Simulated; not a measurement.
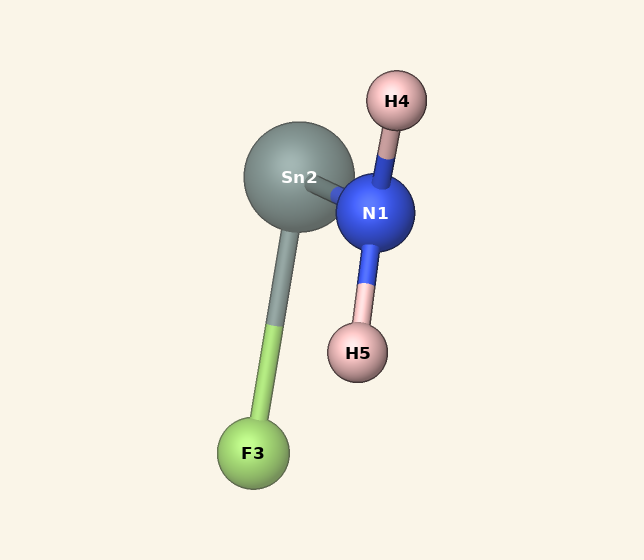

Source: calculation with the program.

Sn2 lies behind N1. The molecule seen a little off the N1–Sn2 bond, N1 in front. Distant atoms are faded towards the background colour. Geometry: atoms displaced at random (about 0.06 Å) from a stationary point of PBE0-D4.

What is the torsion angle H4–N1–Sn2–F3? The sign is positive where the front bond must turn clockwise to cover the back bond.

−171°, antiperiplanar (anti).

Time and hardware: the PBE-D4/def2-TZVPP run behind this (5 atoms in its input) needed 2.7 s of wall time on 2 threads (processor not recorded). The program was a development build.
